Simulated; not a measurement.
**GaPN: geometry relaxation (part 1 of 3)**

- system: GaPN (slab, 3 atoms in the cell)
- method: DFT PBE+D3(BJ), scalar-relativistic, plane waves, PAW, PAW set soft_1, spin-polarised

The input holds or restrains some coordinates. Forces given for the steps count only the free coordinates. Figures and captions count atoms from 1; the log counts them from 0 in places.

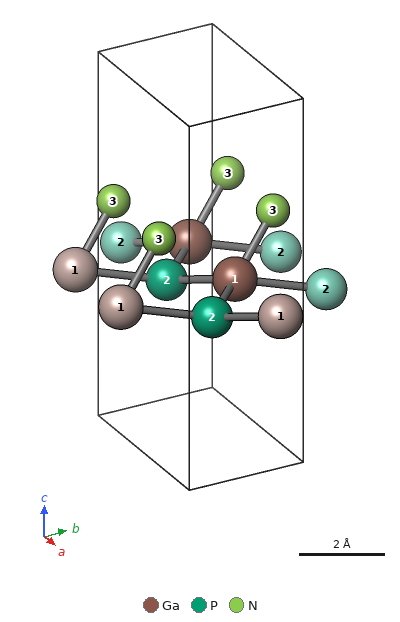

**Figure 1.** The input geometry (ball-and-stick view of the 2 × 1 repeat of the cell, with the vacuum cut short, seen slightly off an axis; neighbours outside the cell are drawn fainter; atoms are numbered from 1 in the order of the input). An atom can appear more than once, as a periodic image.

## Input file
```yaml
crystal:
  lattice:
    - [3.8812079347, 0.0, 0.0]
    - [-1.9406039674, 3.3612246689, 0.0]
    - [0.0, 0.0, 15.8968054313]
  atoms:
    - { symbol: Ga, position: [0.3333333333, 0.6666666667, 0.2765842137] }
    - { symbol: P, position: [0.6666666667, 0.3333333333, 0.2516228822] }
    - { symbol: "N", position: [0.3333333333, 1.0, 0.3670642903], spin: 3.0 }
basis:
  ecutwfc: 420
kpoints:
  mp_grid: { grid: [9, 9, 1] }
hamiltonian:
  xc: pbe
  pseudopotentials: { kind: paw, paw: { folder: soft_1 } }
  dispersion: d3bj
scf:
  occupations: { method: gaussian, width: 0.05 }
output:
  forces: true
  eigenvalues: true
  populations: true
  write_density: true
  write_potential: true
  elf: true
  volumetric_format: npy
magnetization:
  spin_polarized: true
relax:
  adjacent_minimum: "off"
  f_tol: 0.025
  max_steps: 16
  constraints: [{ sites: [0, 1] }, { sites: [2], fix: xy }]
efield:
  axis: 3
  dipole_correction: true
  ramp_width: 0.04
```

Launched with:
```bash
dft run input.yaml --threads 1 --pin off --max-ram 3072MiB --backend cpu --events-out ev --progress --plain --runs-dir out
```

## What the program printed
```
Engine: dft, aarch64-unknown-linux-gnu
Pseudopotentials: kind: paw
Pseudopotential: Ga, paw, valence charge 13, recommended cutoff 420 eV (normal), [file]
Pseudopotential: P, paw, valence charge 5, recommended cutoff 420 eV (normal), [file]
Pseudopotential: N, paw, valence charge 5, recommended cutoff 420 eV (normal), [file]
Functional definition: PBE
  parameter kappa = 0.804
  parameter beta = 0.06672455060314922
  exchange = pbe_x(kappa = kappa, mu = beta*pi^2/3)
  correlation = pbe_c(beta = beta)
Crystal: 3 atoms, lattice volume = 207.384 Å³
Basis set: ecut = 420 eV, 4097 PW (Γ), exchange–correlation on 54×54×216 points (8 copies of the dense FFT grid, shifted against one another)
Bands: 17, of which v1, the nominal top of the filled ones, is band 12 counted from 1 (11 counted from 0)
Symmetry: 1 space group operations
k-points: 41 of 81 (time reversal used)
Non-local potential: Ga, projectors of the file, l = 0: 2, l = 1: 2, l = 2: 3, l = 3: 1
Non-local potential: P, projectors of the file, l = 0: 2, l = 1: 2, l = 2: 1
Non-local potential: N, projectors of the file, l = 0: 2, l = 1: 2, l = 2: 1
PAW form: soft (Blöchl's): semilocal exchange-correlation on the pseudo side does not see the compensation charge
PAW one-centre angular grid: Ga, 590 points (default); XC on 64 Gauss nodes
PAW one-centre angular grid: P, 110 points (default); XC on 64 Gauss nodes
PAW one-centre angular grid: N, 110 points (default); XC on 64 Gauss nodes
Initial density: superposition of atomic densities (neutral atoms: chi_scale 0, normalization atom)
Starting moments: Σ|m| = 3 μB on 1 of 3 sites
Initial wavefunctions: pseudopotential atomic-orbital guess
Functional: x = pbe(κ = 0.804, μ = 0.2195149727645171), c = pbe(β = 0.06672455060314922)
SCF iter   1: F=—  HF=-4918.754338 eV  |F-HF|=—  |Δ(HF+E_count)|=         —  Δρ=4.14e-2 (↑1.93e-2 ↓4.14e-2)  dr2=4.15e0  dr2_m=1.38e0  M=1.000 μB ∫|m|=1.732 μB  β_m=0.30  ethr=3.10e-3  p=-0.000 e·Å  D=-3.25e-6 V/Å  ΔV_dip=0.00 eV  dr2_dipole=4.83e-1  V_vac-E_F(+/−)=6.64/6.64 eV  ⟨swp⟩=9.6  Hψ=10436  notcnv=0
efield: sawtooth ramp at fractional position 0.7893 (placed from the atoms, in the widest stretch of the axis that holds none; the zero of the levels goes with the place), width 0.0400; the density the first Hamiltonian is built on has a dipole p = -0.000 e·Å; the dipole correction subtracts the counter field D = -3.25e-6 V/Å, which shifts the + side's vacuum level by +0.00 eV against the − side's; the planar-averaged density in the ramp window peaks in size at 3.4e-6 e/Å³
preconditioner: auto → LDOS  [metal: Δε(μ)=0.025 eV  Ē_g=13.852 eV  σ=0.050 eV  W_gap=0.27  n_scr=14 (ndim 8)  ℏωp=12.4 eV  f_vac=0.659  D(μ)=1.44/eV (n_scr^D=4)]
spin=Collinear: LDOS preconditioning applied to the charge; magnetization (m = ρ↑ − ρ↓) channel mixes plain (no charge-response kernel on spin).
SCF iter   2: F=—  HF=-4919.057500 eV  |F-HF|=—  |Δ(HF+E_count)|=   3.03e-1  Δρ=3.04e-2 (↑1.42e-2 ↓3.04e-2)  dr2=2.12e0  dr2_m=7.39e-1  M=1.000 μB ∫|m|=1.626 μB  β_m=0.30  ethr=3.10e-3  p=-0.069 e·Å  D=-6.00e-2 V/Å  ΔV_dip=0.95 eV  dr2_dipole=2.19e-1  V_vac-E_F(+/−)=6.86/5.91 eV  ⟨swp⟩=2.8  Hψ=2913  notcnv=0  defer=104  κ⁻¹=1.0e0(r=1)
SCF iter   3: F=—  HF=-4919.051797 eV  |F-HF|=—  |Δ(HF+E_count)|=   5.70e-3  Δρ=1.61e-2 (↑1.55e-2 ↓1.61e-2)  dr2=1.45e-1  dr2_m=4.19e-1  M=1.000 μB ∫|m|=1.570 μB  β_m=0.30  ethr=3.10e-3  p=-0.183 e·Å  D=-1.59e-1 V/Å  ΔV_dip=2.53 eV  dr2_dipole=2.83e-3  V_vac-E_F(+/−)=6.74/4.21 eV  ⟨swp⟩=3.8  Hψ=3371  notcnv=0  defer=108  κ⁻¹=9.8e-3(r=2)
SCF iter   4: F=—  HF=-4919.210042 eV  |F-HF|=—  |Δ(HF+E_count)|=   1.58e-1  Δρ=1.41e-2 (↑9.47e-3 ↓1.41e-2)  dr2=1.95e-1  dr2_m=2.51e-1  M=1.000 μB ∫|m|=1.489 μB  β_m=0.30  ethr=6.31e-4  p=-0.135 e·Å  D=-1.18e-1 V/Å  ΔV_dip=1.87 eV  dr2_dipole=2.50e-2  V_vac-E_F(+/−)=6.74/4.87 eV  ⟨swp⟩=3.7  Hψ=2678  notcnv=0  defer=104  κ⁻¹=5.7e-3(r=3)
SCF iter   5: F=—  HF=-4919.282745 eV  |F-HF|=—  |Δ(HF+E_count)|=   7.27e-2  Δρ=1.01e-2 (↑8.08e-3 ↓1.01e-2)  dr2=6.12e-2  dr2_m=1.52e-1  M=1.000 μB ∫|m|=1.433 μB  β_m=0.30  ethr=6.31e-4  p=-0.147 e·Å  D=-1.28e-1 V/Å  ΔV_dip=2.03 eV  dr2_dipole=8.24e-3  V_vac-E_F(+/−)=6.75/4.72 eV  ⟨swp⟩=2.1  Hψ=1682  notcnv=0  defer=104  κ⁻¹=3.6e-4(r=4)
SCF iter   6: F=—  HF=-4919.332916 eV  |F-HF|=—  |Δ(HF+E_count)|=   5.02e-2  Δρ=7.17e-3 (↑6.73e-3 ↓7.17e-3)  dr2=1.11e-3  dr2_m=9.17e-2  M=1.000 μB ∫|m|=1.390 μB  β_m=0.30  ethr=2.66e-4  p=-0.156 e·Å  D=-1.36e-1 V/Å  ΔV_dip=2.17 eV  dr2_dipole=4.94e-5  V_vac-E_F(+/−)=6.84/4.67 eV  ⟨swp⟩=2.8  Hψ=1881  notcnv=0  defer=105  κ⁻¹=1.3e-5(r=5)
SCF iter   7: F=—  HF=-4919.362953 eV  |F-HF|=—  |Δ(HF+E_count)|=   3.00e-2  Δρ=5.74e-3 (↑5.40e-3 ↓5.74e-3)  dr2=6.68e-4  dr2_m=5.90e-2  M=1.000 μB ∫|m|=1.351 μB  β_m=1.20  ethr=4.81e-6  p=-0.156 e·Å  D=-1.36e-1 V/Å  ΔV_dip=2.16 eV  dr2_dipole=9.76e-5  V_vac-E_F(+/−)=6.89/4.73 eV  ⟨swp⟩=2.5  Hψ=2924  notcnv=0  defer=105
Mixer restart at iter 7: flushing history
spin-set hold released at iteration 7 (site moments contracting): the magnetisation degrees of freedom join the quasi-Newton model from the next iteration; the mixer history was flushed
SCF iter   8: F=—  HF=-4919.403819 eV  |F-HF|=—  |Δ(HF+E_count)|=   4.09e-2  Δρ=1.52e-3 (↑1.05e-3 ↓1.52e-3)  dr2=1.36e-3  dr2_m=2.86e-3  M=1.000 μB ∫|m|=1.241 μB  β_m=0.34  ethr=2.91e-6  p=-0.157 e·Å  D=-1.37e-1 V/Å  ΔV_dip=2.17 eV  dr2_dipole=1.39e-4  V_vac-E_F(+/−)=6.99/4.82 eV  ⟨swp⟩=3.1  Hψ=3133  notcnv=0  defer=105
density mixer auto → msr1: a metal under ldos (density of states about μ 0.49 of a free-electron gas's, 14 screened modes)
SCF iter   9: F=—  HF=-4919.411468 eV  |F-HF|=—  |Δ(HF+E_count)|=   7.65e-3  Δρ=7.48e-4 (↑7.41e-4 ↓7.48e-4)  dr2=3.54e-4  dr2_m=8.59e-4  M=1.000 μB ∫|m|=1.202 μB  β_m=0.67  ethr=2.91e-6  p=-0.158 e·Å  D=-1.38e-1 V/Å  ΔV_dip=2.20 eV  dr2_dipole=7.38e-6  V_vac-E_F(+/−)=7.03/4.83 eV  ⟨swp⟩=2.0  Hψ=2574  notcnv=0  defer=104
SCF iter  10: F=—  HF=-4919.421202 eV  |F-HF|=—  |Δ(HF+E_count)|=   9.73e-3  Δρ=4.49e-4 (↑1.94e-4 ↓4.49e-4)  dr2=7.69e-4  dr2_m=1.62e-4  M=1.000 μB ∫|m|=1.153 μB  β_m=0.66  ethr=1.54e-6  p=-0.157 e·Å  D=-1.37e-1 V/Å  ΔV_dip=2.17 eV  dr2_dipole=1.52e-4  V_vac-E_F(+/−)=7.03/4.86 eV  ⟨swp⟩=3.1  Hψ=2993  notcnv=0  defer=104
SCF iter  11: F=—  HF=-4919.421490 eV  |F-HF|=—  |Δ(HF+E_count)|=   2.88e-4  Δρ=2.13e-4 (↑2.13e-4 ↓1.81e-4)  dr2=2.43e-5  dr2_m=7.24e-5  M=1.000 μB ∫|m|=1.143 μB  β_m=0.83  ethr=1.54e-6  p=-0.159 e·Å  D=-1.39e-1 V/Å  ΔV_dip=2.21 eV  dr2_dipole=5.06e-6  V_vac-E_F(+/−)=7.04/4.83 eV  ⟨swp⟩=2.1  Hψ=2039  notcnv=0  defer=104
SCF iter  12: F=—  HF=-4919.421666 eV  |F-HF|=—  |Δ(HF+E_count)|=   1.77e-4  Δρ=9.09e-5 (↑8.25e-5 ↓9.09e-5)  dr2=2.76e-5  dr2_m=1.08e-5  M=1.000 μB ∫|m|=1.133 μB  β_m=0.76  ethr=6.79e-8  p=-0.158 e·Å  D=-1.38e-1 V/Å  ΔV_dip=2.20 eV  dr2_dipole=1.42e-6  V_vac-E_F(+/−)=7.04/4.85 eV  ⟨swp⟩=22.9  Hψ=17631  notcnv=0
SCF iter  13: F=—  HF=-4919.421681 eV  |F-HF|=—  |Δ(HF+E_count)|=   1.45e-5  Δρ=3.75e-5 (↑2.40e-5 ↓3.75e-5)  dr2=9.96e-7  dr2_m=1.58e-6  M=1.000 μB ∫|m|=1.129 μB  β_m=0.84  ethr=6.79e-8  p=-0.159 e·Å  D=-1.39e-1 V/Å  ΔV_dip=2.20 eV  dr2_dipole=1.58e-8  V_vac-E_F(+/−)=7.04/4.84 eV  ⟨swp⟩=15.0  Hψ=13821  notcnv=0
SCF iter  14: F=-4919.421683 eV  HF=-4919.421684 eV  |F-HF|=2.65e-7  |Δ(HF+E_count)|=   2.76e-6  Δρ=1.11e-5 (↑1.11e-5 ↓1.04e-5)  dr2=2.27e-7  dr2_m=1.49e-7  M=1.000 μB ∫|m|=1.128 μB  ethr=4.33e-9  p=-0.159 e·Å  D=-1.39e-1 V/Å  ΔV_dip=2.20 eV  dr2_dipole=1.20e-8  V_vac-E_F(+/−)=7.04/4.84 eV  ⟨swp⟩=14.5  Hψ=12529  notcnv=0
SCF 1 converged in 14 iterations: F = -4919.421683 eV  dr2 = 2.27e-7
  greatest PAW one-centre occupation: 0.995 electrons in one spin orbital (limit 2), on the Ga atom at site 0 (counted from 0), in its partial waves of l = 2
relax step   1: F+E_penalty+E_count = -4919.42168337 eV  Δ(F+E_penalty+E_count) = +0.000e0 eV  max|allowed force component| = 1.764e0 eV/Å  Δτ_max = 0.0000 Å  (14 SCF iters, dr2 threshold 1.56e-5 eV, accepted)
Initial density: handed on by an earlier stage of this run
Starting moments: Σ|m| = 3 μB on 1 of 3 sites; this step starts from the density that it was given
Initial wavefunctions: those handed on with the density
iter 1 solved again at ethr=3.18e-4 eV; its pass at ethr=3.10e-3 eV (dr2=7.31e-2 eV) is discarded
SCF iter   1: F=—  HF=-4919.470927 eV  |F-HF|=—  |Δ(HF+E_count)|=         —  Δρ=7.34e-3 (↑6.09e-3 ↓7.34e-3)  dr2=7.41e-2  dr2_m=6.35e-2  M=1.000 μB ∫|m|=1.099 μB  β_m=1.20  ethr=3.18e-4  p=-0.159 e·Å  D=-1.39e-1 V/Å  ΔV_dip=2.20 eV  dr2_dipole=3.06e-3  V_vac-E_F(+/−)=7.25/5.04 eV  ⟨swp⟩=1.1  Hψ=6075  notcnv=0  defer=104
efield: sawtooth ramp at fractional position 0.7893 (handed on by an earlier solve), width 0.0400; the density the first Hamiltonian is built on has a dipole p = -0.159 e·Å; the dipole correction subtracts the counter field D = -1.39e-1 V/Å, which shifts the + side's vacuum level by +2.20 eV against the − side's; the planar-averaged density in the ramp window peaks in size at 5.5e-6 e/Å³
preconditioner: auto → none  [insulator: Δε(μ)=0.241 eV  Ē_g=13.911 eV  σ=0.050 eV  W_gap=0.63  n_scr=14 (ndim 8)  ℏωp=12.4 eV  f_vac=0.686  D(μ)=0.89/eV (n_scr^D=4)  ε∞_Penn≈1.8]
SCF iter   2: F=—  HF=-4919.562061 eV  |F-HF|=—  |Δ(HF+E_count)|=   9.11e-2  Δρ=3.07e-3 (↑2.78e-3 ↓3.07e-3)  dr2=1.14e-1  dr2_m=1.68e-3  M=1.000 μB ∫|m|=1.094 μB  β_m=1.20  ethr=3.18e-4  p=-0.184 e·Å  D=-1.61e-1 V/Å  ΔV_dip=2.55 eV  dr2_dipole=2.20e-2  V_vac-E_F(+/−)=7.29/4.74 eV  ⟨swp⟩=3.0  Hψ=2642  notcnv=0  defer=104  κ⁻¹=1.0e0(r=1)
density mixer auto → broyden: gapped, with few screened modes (density of states about μ 0.60 of a free-electron gas's, 14 screened modes)
SCF iter   3: F=—  HF=-4919.551327 eV  |F-HF|=—  |Δ(HF+E_count)|=   1.07e-2  Δρ=2.23e-3 (↑1.64e-3 ↓2.23e-3)  dr2=2.14e-2  dr2_m=5.67e-4  M=1.000 μB ∫|m|=1.089 μB  β_m=1.20  ethr=3.18e-4  p=-0.150 e·Å  D=-1.31e-1 V/Å  ΔV_dip=2.08 eV  dr2_dipole=1.73e-3  V_vac-E_F(+/−)=7.12/5.04 eV  ⟨swp⟩=2.6  Hψ=2171  notcnv=0  defer=104  κ⁻¹=4.9e-2(r=2)
SCF iter   4: F=—  HF=-4919.549509 eV  |F-HF|=—  |Δ(HF+E_count)|=   1.82e-3  Δρ=1.20e-3 (↑1.14e-3 ↓1.20e-3)  dr2=2.89e-3  dr2_m=3.20e-5  M=1.000 μB ∫|m|=1.087 μB  β_m=1.20  ethr=9.31e-5  p=-0.155 e·Å  D=-1.35e-1 V/Å  ΔV_dip=2.15 eV  dr2_dipole=1.13e-5  V_vac-E_F(+/−)=7.12/4.96 eV  ⟨swp⟩=1.7  Hψ=1796  notcnv=0  defer=104  κ⁻¹=3.5e-3(r=3)
SCF iter   5: F=—  HF=-4919.549916 eV  |F-HF|=—  |Δ(HF+E_count)|=   4.07e-4  Δρ=5.07e-4 (↑5.07e-4 ↓4.68e-4)  dr2=4.18e-4  dr2_m=1.62e-5  M=1.000 μB ∫|m|=1.084 μB  β_m=1.20  ethr=1.26e-5  p=-0.154 e·Å  D=-1.34e-1 V/Å  ΔV_dip=2.13 eV  dr2_dipole=1.97e-7  V_vac-E_F(+/−)=7.09/4.96 eV  ⟨swp⟩=1.8  Hψ=1600  notcnv=0  defer=104  κ⁻¹=7.6e-4(r=4)
SCF iter   6: F=—  HF=-4919.550206 eV  |F-HF|=—  |Δ(HF+E_count)|=   2.89e-4  Δρ=2.07e-4 (↑2.07e-4 ↓2.03e-4)  dr2=8.10e-5  dr2_m=1.92e-6  M=1.000 μB ∫|m|=1.083 μB  β_m=1.20  ethr=1.82e-6  p=-0.154 e·Å  D=-1.35e-1 V/Å  ΔV_dip=2.14 eV  dr2_dipole=3.25e-8  V_vac-E_F(+/−)=7.10/4.96 eV  ⟨swp⟩=2.0  Hψ=1686  notcnv=0  defer=104  κ⁻¹=1.2e-4(r=5)
SCF iter   7: F=-4919.550276 eV  HF=-4919.550269 eV  |F-HF|=7.17e-6  |Δ(HF+E_count)|=   6.29e-5  Δρ=7.43e-5 (↑7.43e-5 ↓6.91e-5)  dr2=9.75e-6  dr2_m=3.39e-7  M=1.000 μB ∫|m|=1.083 μB  ethr=3.52e-7  p=-0.155 e·Å  D=-1.35e-1 V/Å  ΔV_dip=2.14 eV  dr2_dipole=3.07e-8  V_vac-E_F(+/−)=7.11/4.97 eV  ⟨swp⟩=20.6  Hψ=14876  notcnv=0
SCF 2 converged in 7 iterations: F = -4919.550276 eV  dr2 = 9.75e-6
[... from here on the iterations of each SCF are left out, up to the last one ...]
  Residual-converged pass: ⟨swp⟩=1.1  Hψ=1728  notcnv=0  max |occ|·‖R‖ = 7.0e-9 eV (tolerance 1.0e-8 eV)  dr2=9.75e-6  dr2_m=3.39e-7  dr2_onsite=3.19e-6  max |Δocc| = 9.0e-11
relax step   2: F+E_penalty+E_count = -4919.55027577 eV  Δ(F+E_penalty+E_count) = -1.286e-1 eV  max|allowed force component| = 1.176e0 eV/Å  Δτ_max = 0.0866 Å  (7 SCF iters, dr2 threshold 1.00e-4 eV, accepted)
efield: sawtooth ramp at fractional position 0.7893 (handed on by an earlier solve), width 0.0400; the density the first Hamiltonian is built on has a dipole p = -0.155 e·Å; the dipole correction subtracts the counter field D = -1.35e-1 V/Å, which shifts the + side's vacuum level by +2.14 eV against the − side's; the planar-averaged density in the ramp window peaks in size at 2.8e-6 e/Å³
preconditioner: auto → LDOS  [metal: Δε(μ)=0.031 eV  Ē_g=14.186 eV  σ=0.050 eV  W_gap=0.33  n_scr=14 (ndim 8)  ℏωp=12.4 eV  f_vac=0.693  D(μ)=1.46/eV (n_scr^D=4)]
spin=Collinear: LDOS preconditioning applied to the charge; magnetization (m = ρ↑ − ρ↓) channel mixes plain (no charge-response kernel on spin).
density mixer auto → msr1: a metal under ldos (density of states about μ 0.72 of a free-electron gas's, 14 screened modes)
SCF 3 converged in 11 iterations: F = -4919.629664 eV  dr2 = 1.53e-6
relax step   3: F+E_penalty+E_count = -4919.62966355 eV  Δ(F+E_penalty+E_count) = -7.939e-2 eV  max|allowed force component| = 4.267e-2 eV/Å  Δτ_max = 0.1531 Å  (11 SCF iters, dr2 threshold 8.65e-5 eV, accepted)
efield: sawtooth ramp at fractional position 0.7893 (handed on by an earlier solve), width 0.0400; the density the first Hamiltonian is built on has a dipole p = -0.150 e·Å; the dipole correction subtracts the counter field D = -1.31e-1 V/Å, which shifts the + side's vacuum level by +2.08 eV against the − side's; the planar-averaged density in the ramp window peaks in size at 2.7e-6 e/Å³
preconditioner: auto → LDOS  [metal: Δε(μ)=0.057 eV  Ē_g=14.129 eV  σ=0.050 eV  W_gap=0.47  n_scr=14 (ndim 8)  ℏωp=12.4 eV  f_vac=0.693  D(μ)=2.12/eV (n_scr^D=6)]
spin=Collinear: LDOS preconditioning applied to the charge; magnetization (m = ρ↑ − ρ↓) channel mixes plain (no charge-response kernel on spin).
density mixer auto → msr1: a metal under ldos (density of states about μ 0.74 of a free-electron gas's, 14 screened modes)
SCF 4 converged in 7 iterations: F = -4919.629666 eV  dr2 = 3.44e-9
relax step   4: F+E_penalty+E_count = -4919.62966559 eV  Δ(F+E_penalty+E_count) = -2.036e-6 eV  max|allowed force component| = 3.729e-2 eV/Å  Δτ_max = 0.0000 Å  (7 SCF iters, accepted)
efield: sawtooth ramp at fractional position 0.7893 (handed on by an earlier solve), width 0.0400; the density the first Hamiltonian is built on has a dipole p = -0.150 e·Å; the dipole correction subtracts the counter field D = -1.31e-1 V/Å, which shifts the + side's vacuum level by +2.08 eV against the − side's; the planar-averaged density in the ramp window peaks in size at 2.7e-6 e/Å³
preconditioner: auto → LDOS  [metal: Δε(μ)=0.056 eV  Ē_g=14.121 eV  σ=0.050 eV  W_gap=0.48  n_scr=14 (ndim 8)  ℏωp=12.4 eV  f_vac=0.693  D(μ)=2.10/eV (n_scr^D=6)]
spin=Collinear: LDOS preconditioning applied to the charge; magnetization (m = ρ↑ − ρ↓) channel mixes plain (no charge-response kernel on spin).
density mixer auto → msr1: a metal under ldos (density of states about μ 0.74 of a free-electron gas's, 14 screened modes)
SCF 5 converged in 11 iterations: F = -4919.629869 eV  dr2 = 1.00e-9
relax step   5: F+E_penalty+E_count = -4919.62986948 eV  Δ(F+E_penalty+E_count) = -2.039e-4 eV  max|allowed force component| = 7.268e-2 eV/Å  Δτ_max = 0.0038 Å  (11 SCF iters, accepted)
efield: sawtooth ramp at fractional position 0.7893 (handed on by an earlier solve), width 0.0400; the density the first Hamiltonian is built on has a dipole p = -0.149 e·Å; the dipole correction subtracts the counter field D = -1.30e-1 V/Å, which shifts the + side's vacuum level by +2.06 eV against the − side's; the planar-averaged density in the ramp window peaks in size at 2.8e-6 e/Å³
preconditioner: auto → LDOS  [metal: Δε(μ)=0.041 eV  Ē_g=14.111 eV  σ=0.050 eV  W_gap=0.44  n_scr=14 (ndim 8)  ℏωp=12.4 eV  f_vac=0.693  D(μ)=1.56/eV (n_scr^D=4)]
spin=Collinear: LDOS preconditioning applied to the charge; magnetization (m = ρ↑ − ρ↓) channel mixes plain (no charge-response kernel on spin).
density mixer auto → msr1: a metal under ldos (density of states about μ 0.73 of a free-electron gas's, 14 screened modes)
SCF 6 converged in 6 iterations: F = -4919.630317 eV  dr2 = 5.94e-7
relax step   6: F+E_penalty+E_count = -4919.63031678 eV  Δ(F+E_penalty+E_count) = -4.473e-4 eV  max|allowed force component| = 2.996e-2 eV/Å  Δτ_max = 0.0079 Å  (6 SCF iters, dr2 threshold 4.03e-6 eV, accepted)
```

Timing: the PBE+D3(BJ) relaxation behind this (3 atoms in its input) took 4.8 min of wall time on one thread of Arm Neoverse V2, with a peak memory of 0.58 GiB. The host was shared, and the program was a development build.
